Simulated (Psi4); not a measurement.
## SnH2ClO: property calculation

SnH2ClO, multiplicity 2, computed with HF/DZVP, UHF, DKH3 (Psi4 1.11).

The geometry comes from this level: PBE0-D4/def2-TZVP.

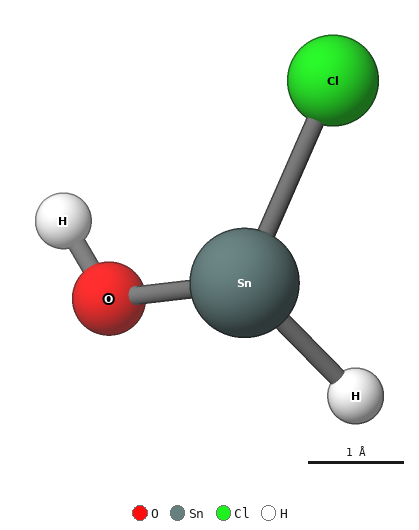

**Figure 1.** The input geometry (ball-and-stick view, seen at a tilt). Sticks mark near contacts. Bond lengths as drawn: Cl–Sn 2.35 Å, H–O 0.96 Å, H–Sn 1.74 Å and O–Sn 1.96 Å.

Results in brief

```json
{"quantity": "outcome", "value": "converged"}
{"quantity": "total energy", "value": "−6657.108597 hartree"}
{"quantity": "basis functions", "value": "72"}
{"quantity": "⟨S²⟩", "value": "0.760"}
{"quantity": "dipole moment", "value": "2.29 D"}
{"quantity": "hardware", "value": "1 thread of Intel Xeon (Sapphire Rapids), 16 GiB of memory available, shared host"}
{"quantity": "wall time", "value": "3.6 s"}
{"quantity": "peak memory", "value": "0.24 GiB"}
```

The input (job.dat)
```
memory 1600 mb

molecule system {
  0 2
  O
  Sn 1 R2
  Cl 2 R3 1 A3
  H 1 R4 2 A4 3 D4
  H 2 R5 1 A5 4 D5

  R2 = 1.963881
  R3 = 2.352766
  A3 = 104.96762
  R4 = 0.961575
  A4 = 113.53959
  D4 = -37.70289
  R5 = 1.736635
  A5 = 103.98708
  D5 = -151.16777
  symmetry c1
  no_reorient
  no_com
}

set {
  basis        DZVP
  reference    uhf
  scf_type     pk
  relativistic dkh
  dkh_order    3
}

e_tot, wfn = energy('scf', return_wfn=True)
oeprop(wfn, 'LOWDIN_CHARGES', 'MULLIKEN_CHARGES', 'NO_OCCUPATIONS', title='SCF')
```

Launch command:
```bash
psi4 -i job.dat -o job.out -n 1
```

What the program printed
```
Psi4 1.11 release

Relativistic analytic gradients are not implemented yet, re-routing to finite differences.

   => Loading Basis Set <=

    Name: DZVP
    Role: ORBITAL
    Keyword: BASIS

         ---------------------------------------------------------
                                   SCF
                              UHF Reference
                        1 Threads,   1525 MiB Core
         ---------------------------------------------------------

  ==> Geometry <==

    Molecular point group: c1
    Full point group: C1

    Geometry (in Angstrom), charge = 0, multiplicity = 2:

       Center              X                  Y                   Z               Mass
    ------------   -----------------  -----------------  -----------------  -----------------
         O            0.005868386427     0.459903332822    -1.893854334554    15.994914619570
         SN           0.005868386427     0.459903332822     0.070026665446   119.902201630000
         CL           0.005868386427    -1.813037882127     0.677682887451    34.968852682000
         H            0.544999444787    -0.237578032605    -2.277890696659     1.007825032230
         H           -1.539921679165     1.130905638213     0.489776713098     1.007825032230

  Running in c1 symmetry.

  Rotational constants: A =      0.31483  B =      0.09566  C =      0.07503 [cm^-1]
  Rotational constants: A =   9438.30930  B =   2867.91409  C =   2249.39662 [MHz]
  Nuclear repulsion =  357.064298812256254

  Charge       = 0
  Multiplicity = 2
  Electrons    = 77
  Nalpha       = 39
  Nbeta        = 38

  ==> Algorithm <==

  SCF Algorithm Type is PK.
  DIIS enabled.
  MOM disabled.
  Fractional occupation disabled.
  Guess Type is SAD.
  Energy threshold   = 1.00e-06
  Density threshold  = 1.00e-06
  Integral threshold = 1.00e-12

  ==> Primary Basis <==

  Basis Set: DZVP
    Blend: DZVP
    Number of shells: 32
    Number of basis functions: 72
    Number of Cartesian functions: 77
    Spherical Harmonics?: true
    Max angular momentum: 2

   => Loading Basis Set <=

    Name: (DZVP AUX)
    Role: DECON
    Keyword: BASIS_RELATIVISTIC

  ==> Integral Setup <==

  Using in-core PK algorithm.
   Calculation information:
      Number of atoms:                   5
      Number of AO shells:              32
      Number of primitives:             87
      Number of atomic orbitals:        77
      Number of basis functions:        72

      Integral cutoff                 1.00e-12
      Number of threads:                 1

  Performing in-core PK
  Using 6909012 doubles for integral storage.
  We computed 121113 shell quartets total.
  Whereas there are 139656 unique shell quartets.

  ==> DiskJK: Disk-Based J/K Matrices <==

    J tasked:                  Yes
    K tasked:                  Yes
    wK tasked:                  No
    Memory [MiB]:             1144
    Schwarz Cutoff:          1E-12

    Computing 3-order Douglas-Kroll-Hess integrals.
    Adding Douglas-Kroll-Hess corrections to the potential integrals.
  Minimum eigenvalue in the overlap matrix is 2.8847984687E-02.
  Reciprocal condition number of the overlap matrix is 7.6734020862E-03.
    Using symmetric orthogonalization.

  ==> Pre-Iterations <==

  SCF Guess: Superposition of Atomic Densities via on-the-fly atomic UHF (no occupation information).

   -------------------------
    Irrep   Nso     Nmo
   -------------------------
     A         72      72
   -------------------------
    Total      72      72
   -------------------------

  ==> Iterations <==

                        Total Energy        Delta E     RMS |[F,P]|

   @UHF iter SAD: -6653.46512597761466   -6.65347e+03   0.00000e+00
   @UHF iter   1: -6656.84422089324289   -3.37909e+00   8.71928e-03 DIIS/ADIIS
   @UHF iter   2: -6657.08208474896128   -2.37864e-01   3.09547e-03 DIIS/ADIIS
   @UHF iter   3: -6657.10419469068893   -2.21099e-02   1.12998e-03 DIIS/ADIIS
   @UHF iter   4: -6657.10778719573227   -3.59251e-03   2.97643e-04 DIIS/ADIIS
   @UHF iter   5: -6657.10844268366054   -6.55488e-04   1.06749e-04 DIIS/ADIIS
   @UHF iter   6: -6657.10856717096522   -1.24487e-04   4.25011e-05 DIIS
   @UHF iter   7: -6657.10859268103377   -2.55101e-05   1.60867e-05 DIIS
   @UHF iter   8: -6657.10859601674656   -3.33571e-06   6.42848e-06 DIIS
   @UHF iter   9: -6657.10859659957623   -5.82830e-07   2.36383e-06 DIIS
   @UHF iter  10: -6657.10859668167359   -8.20974e-08   9.47565e-07 DIIS
  Energy and wave function converged.

  ==> Post-Iterations <==

   @Spin Contamination Metric:   9.981873104E-03
   @S^2 Expected:                7.500000000E-01
   @S^2 Observed:                7.599818731E-01
   @S   Expected:                5.000000000E-01
   @S   Observed:                5.000000000E-01

    Orbital Energies [Eh]
    ---------------------

    Alpha Occupied:

       1A   -1063.591626     2A   -164.466171     3A   -150.612096
       4A   -150.611553     5A   -150.611160     6A   -105.217119
       7A    -33.196353     8A    -28.184095     9A    -28.182538
      10A    -28.181171    11A    -20.560921    12A    -19.440426
      13A    -19.440403    14A    -19.439253    15A    -19.438678
      16A    -19.438418    17A    -10.616360    18A     -8.040629
      19A     -8.036591    20A     -8.036276    21A     -5.864371
      22A     -4.190902    23A     -4.188947    24A     -4.186288
      25A     -1.465850    26A     -1.453674    27A     -1.448789
      28A     -1.446001    29A     -1.444575    30A     -1.310548
      31A     -1.081059    32A     -0.712406    33A     -0.623697
      34A     -0.541859    35A     -0.521018    36A     -0.503043
      37A     -0.466666    38A     -0.458149    39A     -0.360151

    Alpha Virtual:

      40A      0.066661    41A      0.071416    42A      0.133639
      43A      0.184520    44A      0.210215    45A      0.227281
      46A      0.264791    47A      0.305472    48A      0.366740
      49A      0.373300    50A      0.406023    51A      0.442121
      52A      0.551816    53A      0.590253    54A      0.604545
      55A      0.674726    56A      0.873875    57A      0.905240
      58A      0.948480    59A      1.018942    60A      1.091842
      61A      1.162347    62A      1.164117    63A      1.168986
      64A      1.203129    65A      1.231322    66A      1.376874
      67A      1.823896    68A      2.043735    69A      2.082390
      70A      2.128369    71A      2.283409    72A      2.719742

    Beta Occupied:

       1A   -1063.590616     2A   -164.465343     3A   -150.611307
       4A   -150.610926     5A   -150.610457     6A   -105.215893
       7A    -33.194438     8A    -28.182274     9A    -28.180879
      10A    -28.180127    11A    -20.555462    12A    -19.439736
      13A    -19.439280    14A    -19.438806    15A    -19.438132
      16A    -19.437836    17A    -10.615140    18A     -8.037378
      19A     -8.035683    20A     -8.034532    21A     -5.859014
      22A     -4.188421    23A     -4.185444    24A     -4.180640
      25A     -1.461404    26A     -1.449684    27A     -1.442349
      28A     -1.441785    29A     -1.439183    30A     -1.296598
      31A     -1.071307    32A     -0.692767    33A     -0.599255
      34A     -0.508854    35A     -0.500347    36A     -0.474814
      37A     -0.458846    38A     -0.449976

    Beta Virtual:

      39A     -0.017827    40A      0.083835    41A      0.085449
      42A      0.150772    43A      0.218470    44A      0.227519
      45A      0.245608    46A      0.279452    47A      0.322800
      48A      0.391880    49A      0.395523    50A      0.427202
      51A      0.461919    52A      0.563055    53A      0.592210
      54A      0.609938    55A      0.684071    56A      0.887726
      57A      0.913869    58A      0.953497    59A      1.022127
      60A      1.120567    61A      1.165597    62A      1.167842
      63A      1.173225    64A      1.212951    65A      1.238083
      66A      1.383957    67A      1.829175    68A      2.047603
      69A      2.088122    70A      2.136811    71A      2.291374
      72A      2.722615

    Final Occupation by Irrep:
              A
    DOCC [    38 ]
    SOCC [     1 ]
    NA   [    39 ]
    NB   [    38 ]

  @UHF Final Energy: -6657.10859668167359

   => Energetics <=

    Nuclear Repulsion Energy =            357.0642988122562542
    One-Electron Energy =               -9853.7209707054498722
    Two-Electron Energy =                2839.5480752115204268
    Total Energy =                      -6657.1085966816735890

  UHF NO Occupations:
  HONO-2 :   37  A 1.9987771
  HONO-1 :   38  A 1.9968975
  HONO-0 :   39  A 1.0000000
  LUNO+0 :   40  A 0.0031025
  LUNO+1 :   41  A 0.0012229
  LUNO+2 :   42  A 0.0004658
  LUNO+3 :   43  A 0.0000685

Computation Completed

Properties will be evaluated at   0.000000,   0.000000,   0.000000 [a0]

Properties computed using the SCF density matrix

 Multipole Moments:

 ------------------------------------------------------------------------------------
     Multipole            Electronic (a.u.)      Nuclear  (a.u.)        Total (a.u.)
 ------------------------------------------------------------------------------------

 L = 1.  Multiply by 2.5417464519 to convert [e a0] to [Debye]
 Dipole X            :          1.5175129           -1.0484073            0.4691056
 Dipole Y            :          6.8414726           -6.1490235            0.6924491
 Dipole Z            :          3.9593040           -3.6226169            0.3366871
 Magnitude           :                                                    0.9016119

 ------------------------------------------------------------------------------------

	total time  =          2 seconds =       0.03 minutes

Properties will be evaluated at   0.000000,   0.000000,   0.000000 [a0]

Properties computed using the SCF density matrix

  Mulliken Charges: (a.u.)
   Center  Symbol    Alpha    Beta     Spin     Total
       1     O     4.52424  4.45350  0.07074 -0.97774
       2    SN    24.96071 24.26926  0.69145  0.77003
       3    CL     8.69309  8.63330  0.05978 -0.32639
       4     H     0.25488  0.26011 -0.00522  0.48501
       5     H     0.56708  0.38383  0.18325  0.04909

   Total alpha = 39.00000, Total beta = 38.00000, Total charge =  0.00000

  Lowdin Charges: (a.u.)
   Center  Symbol    Alpha    Beta     Spin     Total
       1     O     4.38378  4.31063  0.07314 -0.69441
       2    SN    25.10404 24.35779  0.74625  0.53817
       3    CL     8.62343  8.56089  0.06254 -0.18433
       4     H     0.32339  0.32675 -0.00336  0.34987
       5     H     0.56536  0.44394  0.12143 -0.00930

  Total alpha = 39.00000, Total beta = 38.00000, Total charge = -0.00000
  Natural Orbital Occupations:

  Alpha Occupations:
  HONO-2 :   37  A    1.000
  HONO-1 :   38  A    1.000
  HONO-0 :   39  A    1.000
  LUNO+0 :   40  A    0.000
  LUNO+1 :   41  A    0.000
  LUNO+2 :   42  A    0.000
  LUNO+3 :   43  A    0.000

  Beta Occupations:
  HONO-2 :   36  A    1.000
  HONO-1 :   37  A    1.000
  HONO-0 :   38  A    1.000
  LUNO+0 :   39  A    0.000
  LUNO+1 :   40  A    0.000
  LUNO+2 :   41  A    0.000
  LUNO+3 :   42  A    0.000

  Total Occupations:
  HONO-2 :   36  A    2.000
  HONO-1 :   37  A    2.000
  HONO-0 :   38  A    2.000
  LUNO+0 :   39  A    1.000
  LUNO+1 :   40  A    0.000
  LUNO+2 :   41  A    0.000
  LUNO+3 :   42  A    0.000

    Psi4 run time: 0:00:02.35
```

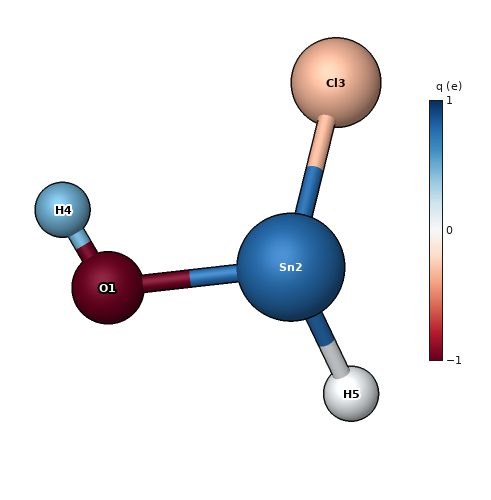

**Figure 2.** Mulliken charges, as the colour of each atom (ball-and-stick view, seen at a tilt; atoms are numbered from 1 in the order of the input). By element: O −0.98, Sn +0.77, Cl −0.33 and H +0.05 to +0.49 e.
